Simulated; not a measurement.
## Molecular dynamics, with input and output: C$_{2}$H$_{6}$AlFO (part 1 of 4)

- system: C$_{2}$H$_{6}$AlFO
- method: UKS B3LYP-D4/6-31G

It belongs to a series of runs on one base structure; here: dynamics from the start. Figures and captions count atoms from 1; the log counts them from 0 in places.

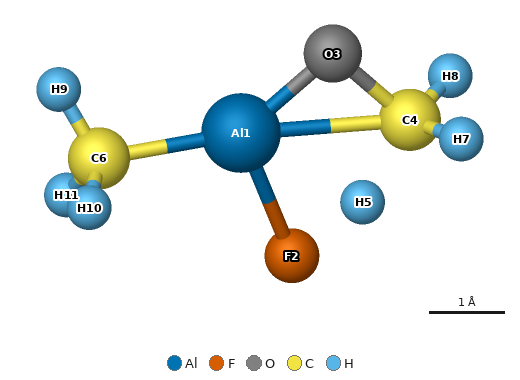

**Figure 1.** The starting structure (ball-and-stick view, seen at a tilt; atoms are numbered from 1 in the order of the input). Sticks mark near contacts. Bond lengths as drawn: Al–C 1.97 to 2.30 Å, Al–F 2.11 Å, Al–O 1.66 Å, C–H 1.09 Å and C–O 1.49 Å.

Key numbers:

| quantity | value |
| --- | --- |
| outcome | finished |
| mean temperature over the second half | 1878 K |
| trajectory | 150 steps, 75 fs |
| ensemble | nve |
| temperature in the input | 100.0 K |
| time step | 0.5 fs |
| potential energy (last step) | −13533.1174 eV |
| mean-field energy (last step) | −13532.8501 eV |
| largest force (length of the vector) (last step) | 4.844 eV/Å |
| hardware | 1 thread of an x86-64 CPU, shared host |
| wall time | 9.1 min |
| peak memory | 0.21 GiB |

Remarks:

So short a trajectory is not equilibrated.

Input:
```yaml
crystal:
  periodic: [false, false, false]
  atoms:
    - { symbol: Al, position_ang: [-0.3229, -0.0918, -0.0651] }
    - { symbol: F, position_ang: [1.5877, -0.6148, 0.6591] }
    - { symbol: O, position_ang: [-0.2113, 1.1354, -1.1714] }
    - { symbol: C, position_ang: [1.244, 1.3395, -0.9441] }
    - { symbol: H, position_ang: [1.6964, 0.3484, -0.0828] }
    - { symbol: C, position_ang: [-1.592, -1.2676, 0.8758] }
    - { symbol: H, position_ang: [1.3635, 2.3477, -0.5382] }
    - { symbol: H, position_ang: [1.7243, 1.3046, -1.9254] }
    - { symbol: H, position_ang: [-2.5196, -1.3822, 0.3143] }
    - { symbol: H, position_ang: [-1.8355, -0.8709, 1.8622] }
    - { symbol: H, position_ang: [-1.1346, -2.2483, 1.0156] }
magnetization:
  spin_polarized: true
basis:
  gaussian: { orbitals: "6-31G" }
hamiltonian:
  xc: b3lyp
  dispersion: d4
md:
  timestep: 0.5
  n_steps: 150
  ensemble: nve
  temperature: 100.0
  initial_velocities: maxwell_boltzmann
  seed: 918376
```

Command:
```bash
dft run input.yaml --threads 1 --pin off --max-ram 2048MiB --backend cpu --events-out ev --progress --plain --runs-dir out
```

What the program printed:
```
Engine: dft, x86_64-unknown-linux-gnu
Functional definition: B3LYP
  parameter a0 = 0.2
  parameter ax = 0.72
  parameter ac = 0.81
  exchange = (1 - a0 - ax)*slater_x + ax*b88_x + a0*exact_x
  correlation = (1 - ac)*vwn_rpa_c + ac*lyp_c
816 factors; integrals over basis functions are off by at most 1.8e-4 eV
mean field evaluation 1: about -13519.8227 eV, gradient 5.1e1 eV
mean field evaluation 2: about -13492.6262 eV, gradient 9.3e1 eV
mean field evaluation 4: about -13530.6230 eV, gradient 3.3e0 eV
mean field evaluation 8: about -13530.6591 eV, gradient 7.1e-2 eV
mean field -13530.65915282 eV, -497.2425524561 hartree, gradient 4.9e-5 eV, S^2 0.000000; 0 other end points of the search recorded, 0 dependent functions left out
the calculation of the forces begins
reference -13530.65939875 eV, -497.2425614939 hartree; 24, 24 occupied and 37, 37 virtual orbitals, 816 factors
md step     0: t =     0.00 fs  T =   100.0 K  F+E_penalty+E_count = -13530.93874191 eV  E_kin = 0.116334 eV  conserved = -13530.82240791 eV  (26 SCF iters)
these checks for a lower state are left out or cut short: starts, cluster_reference, orbital_swaps, neighbouring_geometries, increment
816 factors; integrals over basis functions are off by at most 1.8e-4 eV
mean field evaluation 16: about -13530.6865 eV, gradient 4.0e-1 eV
mean field -13530.67936341 eV, -497.2432951814 hartree, gradient 1.1e-5 eV, S^2 0.000000; 0 other end points of the search recorded, 0 dependent functions left out
the calculation of the forces begins
reference -13530.67960931 eV, -497.2433042181 hartree; 24, 24 occupied and 37, 37 virtual orbitals, 816 factors
md step     1: t =     0.50 fs  T =   117.3 K  F+E_penalty+E_count = -13530.95897360 eV  E_kin = 0.136508 eV  conserved = -13530.82246525 eV  (25 SCF iters)
[... from here on the SCF iterations and repeated set-up lines of each step are left out, up to the last step ...]
md step     2: t =     1.00 fs  T =   166.1 K  F+E_penalty+E_count = -13531.01563729 eV  E_kin = 0.193216 eV  conserved = -13530.82242104 eV  (30 SCF iters)
md step     3: t =     1.50 fs  T =   246.7 K  F+E_penalty+E_count = -13531.10934417 eV  E_kin = 0.286957 eV  conserved = -13530.82238763 eV  (32 SCF iters)
md step     4: t =     2.00 fs  T =   359.3 K  F+E_penalty+E_count = -13531.24051285 eV  E_kin = 0.417931 eV  conserved = -13530.82258234 eV  (31 SCF iters)
md step     5: t =     2.50 fs  T =   501.0 K  F+E_penalty+E_count = -13531.40615484 eV  E_kin = 0.582828 eV  conserved = -13530.82332665 eV  (31 SCF iters, 3 dispersion substeps)
md step     6: t =     3.00 fs  T =   662.1 K  F+E_penalty+E_count = -13531.59530145 eV  E_kin = 0.770290 eV  conserved = -13530.82501128 eV  (31 SCF iters, 3 dispersion substeps)
md step     7: t =     3.50 fs  T =   821.6 K  F+E_penalty+E_count = -13531.78373046 eV  E_kin = 0.955758 eV  conserved = -13530.82797256 eV  (31 SCF iters, 3 dispersion substeps)
md step     8: t =     4.00 fs  T =   943.9 K  F+E_penalty+E_count = -13531.93015950 eV  E_kin = 1.098052 eV  conserved = -13530.83210768 eV  (31 SCF iters, 3 dispersion substeps)
md step     9: t =     4.50 fs  T =   983.4 K  F+E_penalty+E_count = -13531.98005413 eV  E_kin = 1.144023 eV  conserved = -13530.83603102 eV  (31 SCF iters, 3 dispersion substeps)
md step    10: t =     5.00 fs  T =   904.9 K  F+E_penalty+E_count = -13531.88898565 eV  E_kin = 1.052735 eV  conserved = -13530.83625095 eV  (32 SCF iters, 3 dispersion substeps)
md step    11: t =     5.50 fs  T =   726.0 K  F+E_penalty+E_count = -13531.67365287 eV  E_kin = 0.844571 eV  conserved = -13530.82908147 eV  (32 SCF iters, 3 dispersion substeps)
md step    12: t =     6.00 fs  T =   548.5 K  F+E_penalty+E_count = -13531.45586824 eV  E_kin = 0.638081 eV  conserved = -13530.81778731 eV  (32 SCF iters, 3 dispersion substeps)
md step    13: t =     6.50 fs  T =   507.1 K  F+E_penalty+E_count = -13531.40414263 eV  E_kin = 0.589963 eV  conserved = -13530.81418001 eV  (32 SCF iters, 3 dispersion substeps)
md step    14: t =     7.00 fs  T =   643.7 K  F+E_penalty+E_count = -13531.57101129 eV  E_kin = 0.748814 eV  conserved = -13530.82219773 eV  (32 SCF iters, 3 dispersion substeps)
md step    15: t =     7.50 fs  T =   867.5 K  F+E_penalty+E_count = -13531.84061142 eV  E_kin = 1.009140 eV  conserved = -13530.83147148 eV  (32 SCF iters, 3 dispersion substeps)
md step    16: t =     8.00 fs  T =  1058.6 K  F+E_penalty+E_count = -13532.06591451 eV  E_kin = 1.231537 eV  conserved = -13530.83437788 eV  (29 SCF iters, 3 dispersion substeps)
md step    17: t =     8.50 fs  T =  1161.7 K  F+E_penalty+E_count = -13532.18382202 eV  E_kin = 1.351455 eV  conserved = -13530.83236749 eV  (32 SCF iters, 3 dispersion substeps)
md step    18: t =     9.00 fs  T =  1184.8 K  F+E_penalty+E_count = -13532.20742791 eV  E_kin = 1.378314 eV  conserved = -13530.82911385 eV  (31 SCF iters, 3 dispersion substeps)
md step    19: t =     9.50 fs  T =  1160.0 K  F+E_penalty+E_count = -13532.17599561 eV  E_kin = 1.349490 eV  conserved = -13530.82650571 eV  (31 SCF iters, 3 dispersion substeps)
md step    20: t =    10.00 fs  T =  1117.3 K  F+E_penalty+E_count = -13532.12467127 eV  E_kin = 1.299817 eV  conserved = -13530.82485401 eV  (32 SCF iters, 3 dispersion substeps)
md step    21: t =    10.50 fs  T =  1077.2 K  F+E_penalty+E_count = -13532.07707423 eV  E_kin = 1.253198 eV  conserved = -13530.82387671 eV  (32 SCF iters, 3 dispersion substeps)
md step    22: t =    11.00 fs  T =  1052.7 K  F+E_penalty+E_count = -13532.04786320 eV  E_kin = 1.224618 eV  conserved = -13530.82324527 eV  (32 SCF iters, 3 dispersion substeps)
md step    23: t =    11.50 fs  T =  1052.2 K  F+E_penalty+E_count = -13532.04684179 eV  E_kin = 1.224083 eV  conserved = -13530.82275880 eV  (33 SCF iters, 3 dispersion substeps)
md step    24: t =    12.00 fs  T =  1082.4 K  F+E_penalty+E_count = -13532.08159879 eV  E_kin = 1.259238 eV  conserved = -13530.82236079 eV  (32 SCF iters, 3 dispersion substeps)
md step    25: t =    12.50 fs  T =  1148.6 K  F+E_penalty+E_count = -13532.15830331 eV  E_kin = 1.336194 eV  conserved = -13530.82210978 eV  (28 SCF iters, 3 dispersion substeps)
md step    26: t =    13.00 fs  T =  1253.9 K  F+E_penalty+E_count = -13532.28089562 eV  E_kin = 1.458760 eV  conserved = -13530.82213605 eV  (27 SCF iters, 3 dispersion substeps)
md step    27: t =    13.50 fs  T =  1398.1 K  F+E_penalty+E_count = -13532.44908509 eV  E_kin = 1.626490 eV  conserved = -13530.82259480 eV  (32 SCF iters, 3 dispersion substeps)
md step    28: t =    14.00 fs  T =  1575.0 K  F+E_penalty+E_count = -13532.65587278 eV  E_kin = 1.832229 eV  conserved = -13530.82364399 eV  (33 SCF iters, 3 dispersion substeps)
md step    29: t =    14.50 fs  T =  1770.6 K  F+E_penalty+E_count = -13532.88522082 eV  E_kin = 2.059759 eV  conserved = -13530.82546227 eV  (32 SCF iters, 3 dispersion substeps)
md step    30: t =    15.00 fs  T =  1961.3 K  F+E_penalty+E_count = -13533.10985288 eV  E_kin = 2.281616 eV  conserved = -13530.82823658 eV  (33 SCF iters, 3 dispersion substeps)
md step    31: t =    15.50 fs  T =  2112.6 K  F+E_penalty+E_count = -13533.28956570 eV  E_kin = 2.457634 eV  conserved = -13530.83193172 eV  (33 SCF iters, 3 dispersion substeps)
md step    32: t =    16.00 fs  T =  2181.8 K  F+E_penalty+E_count = -13533.37383133 eV  E_kin = 2.538211 eV  conserved = -13530.83562081 eV  (33 SCF iters, 3 dispersion substeps)
md step    33: t =    16.50 fs  T =  2133.4 K  F+E_penalty+E_count = -13533.31850427 eV  E_kin = 2.481918 eV  conserved = -13530.83658607 eV  (31 SCF iters, 3 dispersion substeps)
md step    34: t =    17.00 fs  T =  1973.4 K  F+E_penalty+E_count = -13533.12689926 eV  E_kin = 2.295688 eV  conserved = -13530.83121120 eV  (32 SCF iters, 3 dispersion substeps)
md step    35: t =    17.50 fs  T =  1783.7 K  F+E_penalty+E_count = -13532.89571755 eV  E_kin = 2.075058 eV  conserved = -13530.82065917 eV  (30 SCF iters, 3 dispersion substeps)
md step    36: t =    18.00 fs  T =  1694.3 K  F+E_penalty+E_count = -13532.78600447 eV  E_kin = 1.971048 eV  conserved = -13530.81495604 eV  (32 SCF iters, 3 dispersion substeps)
md step    37: t =    18.50 fs  T =  1770.6 K  F+E_penalty+E_count = -13532.88068565 eV  E_kin = 2.059830 eV  conserved = -13530.82085614 eV  (33 SCF iters, 3 dispersion substeps)
md step    38: t =    19.00 fs  T =  1946.7 K  F+E_penalty+E_count = -13533.09528772 eV  E_kin = 2.264701 eV  conserved = -13530.83058708 eV  (33 SCF iters, 3 dispersion substeps)
md step    39: t =    19.50 fs  T =  2101.9 K  F+E_penalty+E_count = -13533.28018956 eV  E_kin = 2.445208 eV  conserved = -13530.83498169 eV  (32 SCF iters, 3 dispersion substeps)
md step    40: t =    20.00 fs  T =  2165.6 K  F+E_penalty+E_count = -13533.35305901 eV  E_kin = 2.519277 eV  conserved = -13530.83378197 eV  (32 SCF iters, 3 dispersion substeps)
md step    41: t =    20.50 fs  T =  2136.0 K  F+E_penalty+E_count = -13533.31542330 eV  E_kin = 2.484855 eV  conserved = -13530.83056867 eV  (33 SCF iters, 3 dispersion substeps)
md step    42: t =    21.00 fs  T =  2044.5 K  F+E_penalty+E_count = -13533.20609225 eV  E_kin = 2.378433 eV  conserved = -13530.82765929 eV  (32 SCF iters, 3 dispersion substeps)
md step    43: t =    21.50 fs  T =  1925.2 K  F+E_penalty+E_count = -13533.06529491 eV  E_kin = 2.239655 eV  conserved = -13530.82564013 eV  (32 SCF iters, 3 dispersion substeps)
md step    44: t =    22.00 fs  T =  1804.0 K  F+E_penalty+E_count = -13532.92295394 eV  E_kin = 2.098614 eV  conserved = -13530.82434025 eV  (33 SCF iters, 3 dispersion substeps)
md step    45: t =    22.50 fs  T =  1698.3 K  F+E_penalty+E_count = -13532.79922050 eV  E_kin = 1.975729 eV  conserved = -13530.82349130 eV  (32 SCF iters, 3 dispersion substeps)
md step    46: t =    23.00 fs  T =  1619.9 K  F+E_penalty+E_count = -13532.70747531 eV  E_kin = 1.884528 eV  conserved = -13530.82294693 eV  (32 SCF iters, 3 dispersion substeps)
md step    47: t =    23.50 fs  T =  1576.1 K  F+E_penalty+E_count = -13532.65624329 eV  E_kin = 1.833558 eV  conserved = -13530.82268551 eV  (33 SCF iters, 3 dispersion substeps)
md step    48: t =    24.00 fs  T =  1570.4 K  F+E_penalty+E_count = -13532.64967447 eV  E_kin = 1.826954 eV  conserved = -13530.82272066 eV  (33 SCF iters, 3 dispersion substeps)
md step    49: t =    24.50 fs  T =  1602.4 K  F+E_penalty+E_count = -13532.68727581 eV  E_kin = 1.864193 eV  conserved = -13530.82308331 eV  (33 SCF iters, 3 dispersion substeps)
md step    50: t =    25.00 fs  T =  1667.3 K  F+E_penalty+E_count = -13532.76344393 eV  E_kin = 1.939648 eV  conserved = -13530.82379618 eV  (32 SCF iters, 3 dispersion substeps)
md step    51: t =    25.50 fs  T =  1755.4 K  F+E_penalty+E_count = -13532.86704627 eV  E_kin = 2.042156 eV  conserved = -13530.82489075 eV  (32 SCF iters, 3 dispersion substeps)
md step    52: t =    26.00 fs  T =  1852.2 K  F+E_penalty+E_count = -13532.98106837 eV  E_kin = 2.154712 eV  conserved = -13530.82635598 eV  (31 SCF iters, 3 dispersion substeps)
md step    53: t =    26.50 fs  T =  1938.5 K  F+E_penalty+E_count = -13533.08314210 eV  E_kin = 2.255119 eV  conserved = -13530.82802354 eV  (31 SCF iters, 3 dispersion substeps)
md step    54: t =    27.00 fs  T =  1993.5 K  F+E_penalty+E_count = -13533.14852766 eV  E_kin = 2.319107 eV  conserved = -13530.82942055 eV  (28 SCF iters, 3 dispersion substeps)
md step    55: t =    27.50 fs  T =  2001.1 K  F+E_penalty+E_count = -13533.15765636 eV  E_kin = 2.328015 eV  conserved = -13530.82964089 eV  (31 SCF iters, 3 dispersion substeps)
md step    56: t =    28.00 fs  T =  1960.9 K  F+E_penalty+E_count = -13533.10902358 eV  E_kin = 2.281178 eV  conserved = -13530.82784596 eV  (31 SCF iters, 3 dispersion substeps)
md step    57: t =    28.50 fs  T =  1895.9 K  F+E_penalty+E_count = -13533.03002068 eV  E_kin = 2.205610 eV  conserved = -13530.82441083 eV  (31 SCF iters, 3 dispersion substeps)
md step    58: t =    29.00 fs  T =  1847.2 K  F+E_penalty+E_count = -13532.97038989 eV  E_kin = 2.148960 eV  conserved = -13530.82143001 eV  (32 SCF iters, 3 dispersion substeps)
md step    59: t =    29.50 fs  T =  1849.5 K  F+E_penalty+E_count = -13532.97268134 eV  E_kin = 2.151603 eV  conserved = -13530.82107795 eV  (31 SCF iters, 3 dispersion substeps)
md step    60: t =    30.00 fs  T =  1907.8 K  F+E_penalty+E_count = -13533.04260987 eV  E_kin = 2.219420 eV  conserved = -13530.82319013 eV  (31 SCF iters, 3 dispersion substeps)
md step    61: t =    30.50 fs  T =  1998.2 K  F+E_penalty+E_count = -13533.15038353 eV  E_kin = 2.324635 eV  conserved = -13530.82574892 eV  (32 SCF iters, 3 dispersion substeps)
md step    62: t =    31.00 fs  T =  2089.1 K  F+E_penalty+E_count = -13533.25762890 eV  E_kin = 2.430349 eV  conserved = -13530.82727942 eV  (32 SCF iters, 3 dispersion substeps)
md step    63: t =    31.50 fs  T =  2158.8 K  F+E_penalty+E_count = -13533.33908422 eV  E_kin = 2.511426 eV  conserved = -13530.82765861 eV  (32 SCF iters, 3 dispersion substeps)
md step    64: t =    32.00 fs  T =  2199.7 K  F+E_penalty+E_count = -13533.38628628 eV  E_kin = 2.558942 eV  conserved = -13530.82734456 eV  (32 SCF iters, 3 dispersion substeps)
md step    65: t =    32.50 fs  T =  2213.7 K  F+E_penalty+E_count = -13533.40197882 eV  E_kin = 2.575248 eV  conserved = -13530.82673131 eV  (32 SCF iters, 3 dispersion substeps)
md step    66: t =    33.00 fs  T =  2207.9 K  F+E_penalty+E_count = -13533.39453294 eV  E_kin = 2.568527 eV  conserved = -13530.82600556 eV  (32 SCF iters, 3 dispersion substeps)
md step    67: t =    33.50 fs  T =  2191.5 K  F+E_penalty+E_count = -13533.37474753 eV  E_kin = 2.549471 eV  conserved = -13530.82527629 eV  (32 SCF iters, 3 dispersion substeps)
md step    68: t =    34.00 fs  T =  2174.1 K  F+E_penalty+E_count = -13533.35380784 eV  E_kin = 2.529169 eV  conserved = -13530.82463930 eV  (31 SCF iters, 3 dispersion substeps)
md step    69: t =    34.50 fs  T =  2163.9 K  F+E_penalty+E_count = -13533.34157537 eV  E_kin = 2.517402 eV  conserved = -13530.82417324 eV  (32 SCF iters, 3 dispersion substeps)
md step    70: t =    35.00 fs  T =  2167.4 K  F+E_penalty+E_count = -13533.34529346 eV  E_kin = 2.521375 eV  conserved = -13530.82391895 eV  (32 SCF iters, 3 dispersion substeps)
md step    71: t =    35.50 fs  T =  2187.7 K  F+E_penalty+E_count = -13533.36892204 eV  E_kin = 2.545030 eV  conserved = -13530.82389156 eV  (32 SCF iters, 3 dispersion substeps)
md step    72: t =    36.00 fs  T =  2225.3 K  F+E_penalty+E_count = -13533.41285800 eV  E_kin = 2.588740 eV  conserved = -13530.82411811 eV  (28 SCF iters, 3 dispersion substeps)
md step    73: t =    36.50 fs  T =  2276.9 K  F+E_penalty+E_count = -13533.47346835 eV  E_kin = 2.648800 eV  conserved = -13530.82466857 eV  (32 SCF iters, 3 dispersion substeps)
md step    74: t =    37.00 fs  T =  2335.0 K  F+E_penalty+E_count = -13533.54202056 eV  E_kin = 2.716344 eV  conserved = -13530.82567653 eV  (32 SCF iters, 3 dispersion substeps)
md step    75: t =    37.50 fs  T =  2386.2 K  F+E_penalty+E_count = -13533.60314454 eV  E_kin = 2.775922 eV  conserved = -13530.82722302 eV  (32 SCF iters, 3 dispersion substeps)
md step    76: t =    38.00 fs  T =  2411.2 K  F+E_penalty+E_count = -13533.63425023 eV  E_kin = 2.805074 eV  conserved = -13530.82917643 eV  (31 SCF iters, 3 dispersion substeps)
md step    77: t =    38.50 fs  T =  2387.7 K  F+E_penalty+E_count = -13533.60860127 eV  E_kin = 2.777722 eV  conserved = -13530.83087953 eV  (31 SCF iters, 3 dispersion substeps)
md step    78: t =    39.00 fs  T =  2299.7 K  F+E_penalty+E_count = -13533.50626163 eV  E_kin = 2.675302 eV  conserved = -13530.83095976 eV  (31 SCF iters, 3 dispersion substeps)
md step    79: t =    39.50 fs  T =  2154.4 K  F+E_penalty+E_count = -13533.33430004 eV  E_kin = 2.506250 eV  conserved = -13530.82805019 eV  (28 SCF iters, 3 dispersion substeps)
md step    80: t =    40.00 fs  T =  1995.0 K  F+E_penalty+E_count = -13533.14383616 eV  E_kin = 2.320900 eV  conserved = -13530.82293614 eV  (28 SCF iters, 3 dispersion substeps)
md step    81: t =    40.50 fs  T =  1886.5 K  F+E_penalty+E_count = -13533.01420107 eV  E_kin = 2.194584 eV  conserved = -13530.81961687 eV  (29 SCF iters, 3 dispersion substeps)
md step    82: t =    41.00 fs  T =  1868.3 K  F+E_penalty+E_count = -13532.99481013 eV  E_kin = 2.173516 eV  conserved = -13530.82129408 eV  (30 SCF iters, 3 dispersion substeps)
md step    83: t =    41.50 fs  T =  1921.6 K  F+E_penalty+E_count = -13533.06140043 eV  E_kin = 2.235496 eV  conserved = -13530.82590429 eV  (29 SCF iters, 3 dispersion substeps)
md step    84: t =    42.00 fs  T =  1989.8 K  F+E_penalty+E_count = -13533.14398923 eV  E_kin = 2.314824 eV  conserved = -13530.82916528 eV  (26 SCF iters, 3 dispersion substeps)
```
